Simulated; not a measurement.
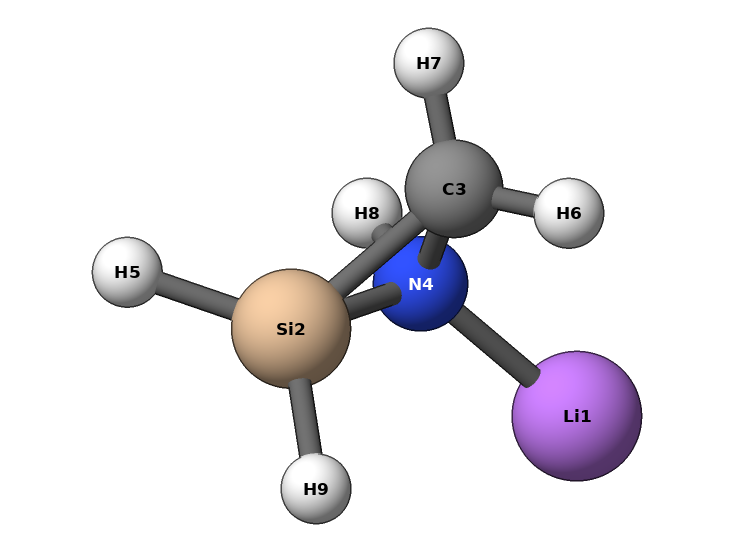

The questions are on Mulliken charges. State: charge +1, singlet. The geometry was computed by an optimisation with PBE0-D4/def2-TZVP. No frequency run is at hand to confirm it as a minimum. Method: RKS PBE0-D4/def2-TZVP.

List the Mulliken charges.

```json
{"atom": "Li1", "value (e)": "0.91"}
{"atom": "Si2", "value (e)": "0.31"}
{"atom": "C3", "value (e)": "−0.28"}
{"atom": "N4", "value (e)": "−0.70"}
{"atom": "H5", "value (e)": "0.07"}
{"atom": "H6", "value (e)": "0.17"}
{"atom": "H7", "value (e)": "0.19"}
{"atom": "H8", "value (e)": "0.28"}
{"atom": "H9", "value (e)": "0.05"}
```

Mulliken values depend strongly on the basis set and can even reverse the polarity of a bond.

Run time: the PBE0-D4/def2-TZVP run behind this (9 atoms in its input) took 32 s (wall time) on 2 threads of Arm Neoverse V2. The host was shared, and the program was a development build.
